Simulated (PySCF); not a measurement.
**C₃H₁₂OSi₃ (SMILES C[C@H]1C[SiH2]O[SiH2][SiH2]1): density, localisation and related maps**

The calculation's input:

```
{"job": {"kind": "nmr", "xc": "PBE0", "basis": "pcSseg-1"}, "charge": 0, "multiplicity": 1}
C     -1.147707    -1.397165     0.634627
C     -0.621715    -0.852952    -0.690924
C     -1.099375     0.589823    -0.922168
Si    -0.607285     1.873719     0.400725
O      0.921362     1.608859     0.884605
Si     2.137279     0.519813     0.744679
Si     1.296874    -0.996386    -0.776756
H     -0.893648    -2.450126     0.743820
H     -0.720613    -0.853483     1.475391
H     -2.232461    -1.302118     0.688384
H     -1.054109    -1.471740    -1.489379
H     -0.722532     0.924097    -1.893220
H     -2.189577     0.589290    -1.012046
H     -0.597871     3.221236    -0.166192
H     -1.429759     1.776132     1.607043
H      3.291766     1.330858     0.347932
H      2.350839     0.044489     2.117284
H      1.671352    -0.738980    -2.180457
H      1.637376    -2.406115    -0.520810
```

Command:

```sh
OMP_NUM_THREADS=1 python probes_run.py task.json out
```

Geometry: GFN2-xTB.

Method: PBE0/pcSseg-1, SCF density, gas phase, non-relativistic (PySCF).

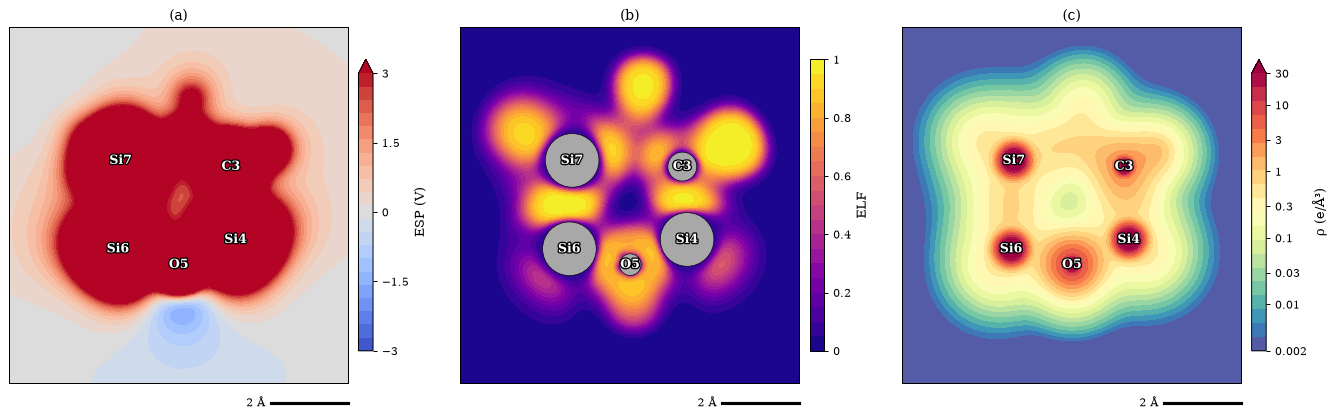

Figure 1. (a) molecular electrostatic potential; (b) electron localisation function; (c) electron density on the plane of atoms O5, Si6 and Si7. Grey discs cover the atomic cores in the ELF map.

**What do the fields say about this system?**

The plane passes through C, Si and O nuclei. Si–O (1.63 Å): ρ at the midpoint is about 1.1 e/Å³; the ELF peaks at about 0.85 between the atoms (a short, strongly polar bond). C–Si (1.91 Å): ρ at the midpoint is about 0.93 e/Å³; the ELF peaks at about 0.95 between the atoms (a shared electron pair). Si–Si (2.31 Å): ρ is about 0.69 e/Å³ halfway; the ELF peaks at about 1 between the atoms, as expected for localised, covalent bonding. The ELF also peaks beside O5, away from the bonds: lone-pair regions. In this plane, outside the dense part of the molecule, the potential is most negative (−1.5 V) near O5.

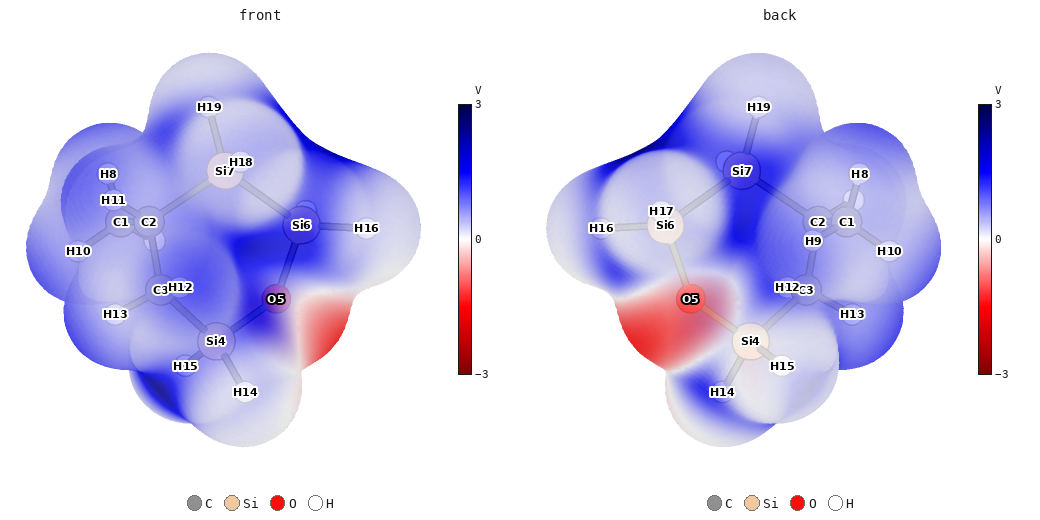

Figure 2. The molecular electrostatic potential painted on the density surface at 0.004 e/bohr³, seen from the front and from behind; red is negative and blue positive.

**Describe the electrostatic potential map.**

The most negative region (about −1.3 V) lies over O5, the most positive (about +2.3 V) over Si4 and Si6. O5 is a likely acceptor of a hydrogen bond.

**How polar is the molecule by this calculation?**

Its dipole moment is 1.49 D.

Run time: the PBE0/pcSseg-1 NMR shielding run behind this (19 atoms in its input) took 83 s (wall time) on one thread of Arm Neoverse N1, with a peak memory of 1 GiB. The host was shared, so the time is rough.
